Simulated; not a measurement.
System: Sn₃PbO₄, space group Pmm2 (No. 25) (cell built by us, not taken from a database).

Input of the run:
```
crystal:
  lattice:
    - [3.8419911847, 0.0, 0.0]
    - [0.0, 7.6471581572, 0.0]
    - [0.0, 0.0, 4.8584337716]
  atoms:
    - { symbol: Sn, position: [0.5, 0.7490532716, 0.7692581756] }
    - { symbol: Pb, position: [0.0, 0.0, 0.2627926869] }
    - { symbol: O, position: [0.5, 0.0, -0.0101101191] }
    - { symbol: O, position: [0.0, 0.7405977935, -0.009192069] }
    - { symbol: Sn, position: [0.5, 0.2509467284, 0.7692581756] }
    - { symbol: Sn, position: [0.0, 0.5, 0.2300580058] }
    - { symbol: O, position: [0.5, 0.5, -0.0028727866] }
    - { symbol: O, position: [0.0, 0.2594022065, -0.009192069] }
kpoints:
  mp_grid: { grid: [6, 4, 4] }
hamiltonian:
  xc: r2scan
scf:
  occupations: { method: fixed }
dielectric: {}
```

Launched with:
```bash
dft run input.yaml --threads 4 --pin off --max-ram 6451MiB --backend cpu --events-out ev --progress --plain --runs-dir out
```

Method: Born effective charges by linear response at the zone centre, in units of the proton charge, Cartesian axes of the given cell; DFT, r2SCAN, plane waves, PAW. Level: r2SCAN, no spin polarisation.

periodic directions 3; potentials PAW; wave cutoff 500 eV; k mesh 6×4×4.

Predict the mean Born effective charge of each atom. The cases: Sn 1; Pb; O 1; O 2; Sn 2; Sn 3; O 3; O 4.

The largest in size is that of Pb, 3.30 e, and the charges add up to 0.00 e. Pb and O 3 are equally anisotropic; for O 3: its diagonal components run from −3.12 to −2.71 e.

```
atom  mean Born effective charge (e)  Born charge xx (e)  Born charge zz (e)
Sn 1                            2.96               3.075               2.729
  Pb                            3.30               3.456               3.061
 O 1                           -3.09              -3.021              -2.977
 O 2                           -3.02              -3.207              -2.835
Sn 2                            2.96               3.075               2.729
Sn 3                            2.90               2.946               2.840
 O 3                           -2.98              -3.116              -2.713
 O 4                           -3.02              -3.207              -2.835
```

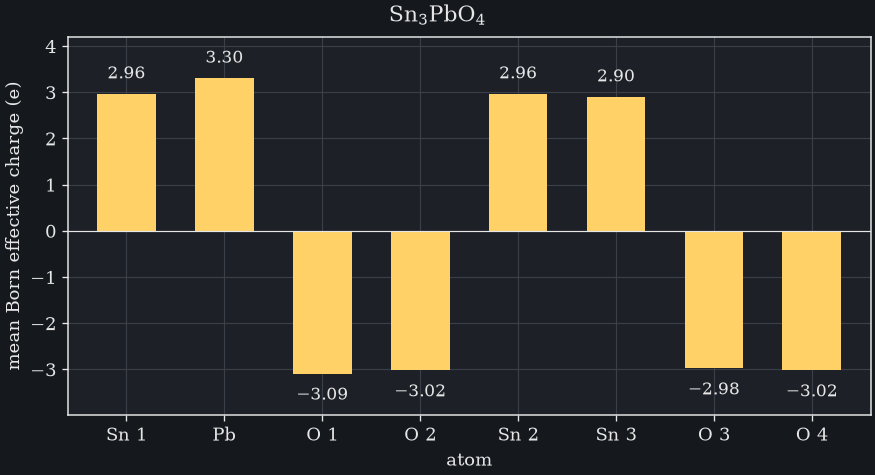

The run behind this (8 atoms in its input) took 3.7 min of wall time on 4 threads of Arm Neoverse V1, with a peak memory of 3 GiB. The host was shared with other jobs. The program was a development build.
